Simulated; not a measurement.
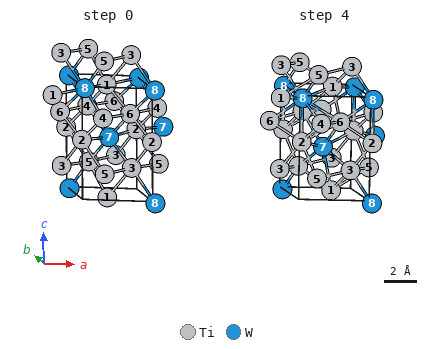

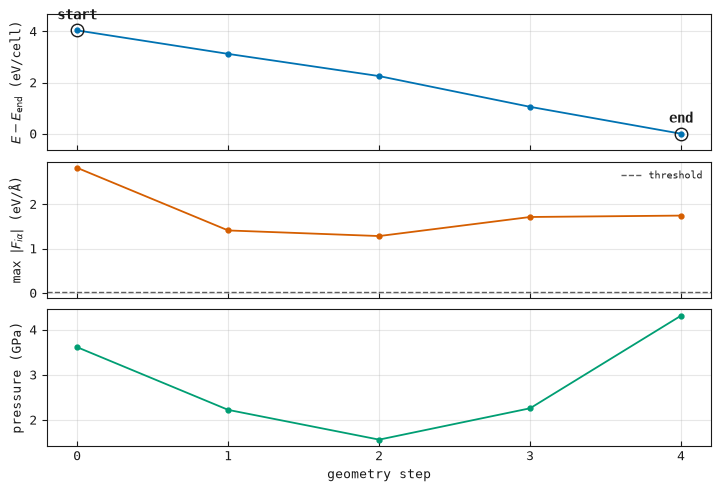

First and last geometry of a relaxation of crystalline Ti3W (a generated structure, set up in P1) (coarse preliminary run), with the history of the run. The picture is a ball-and-stick view of the cell of the calculation, seen slightly off an axis.

Computed with an electronic-structure code, DFT PBE, scalar-relativistic, plane waves, PAW. Set-up: plane-wave cutoff 420 eV; k-point mesh 6 × 6 × 4; occupations gaussian; smearing width 0.2 eV; no spin polarisation; cell and atoms relaxed; force threshold 0.025 eV/Å; at most 60 steps.

Q: What do the curves and the structures tell?

A: The run was cut off at its time limit before the relaxation converged, so the last structure is only a point on the way. After 4 geometry steps the energy has fallen by 4.034 eV per cell of the calculation. The largest force component goes from 2.8 to 1.7 eV/Å. The pressure goes from 3.61 to 4.31 GPa. The largest move relative to the cell is that of Ti1, 0.76 Å along [3 2 1]. Largest moves by element: Ti 0.76 Å, W 0.35 Å. The volume changes by −5.2 %, with a 4.546 → 4.615 Å (+1.5 %), b 4.557 → 4.768 Å (+4.6 %), c 7.374 → 6.776 Å (−8.1 %), α 88.9° → 89.9°, β 91.0° → 88.8°, γ 109.9° → 114.1°. Among the contacts that change: Ti1–Ti5 3.980 → 2.856 Å, Ti1–W7 3.923 → 2.950 Å, Ti2–Ti6 3.564 → 2.812 Å, Ti4–W8 3.415 → 2.731 Å. New bonds form, among them: Ti1–Ti5 (3.98 → 2.86 Å), Ti1–W7 (3.92 → 2.95 Å), Ti2–Ti6 (3.56 → 2.81 Å), Ti4–W8 (3.41 → 2.73 Å). Bond angles that change, for instance: Ti1–Ti6–Ti2 175.8° → 140.2°, Ti4–Ti1–W8 94.7° → 61.2°, Ti1–Ti5–W7 97.1° → 64.8°. The space group stays P1 (No. 1). Cost: 5.2 min on 1 thread of AMD EPYC 7B13 (Zen 3), on a shared host, peak memory 0.77 GiB.
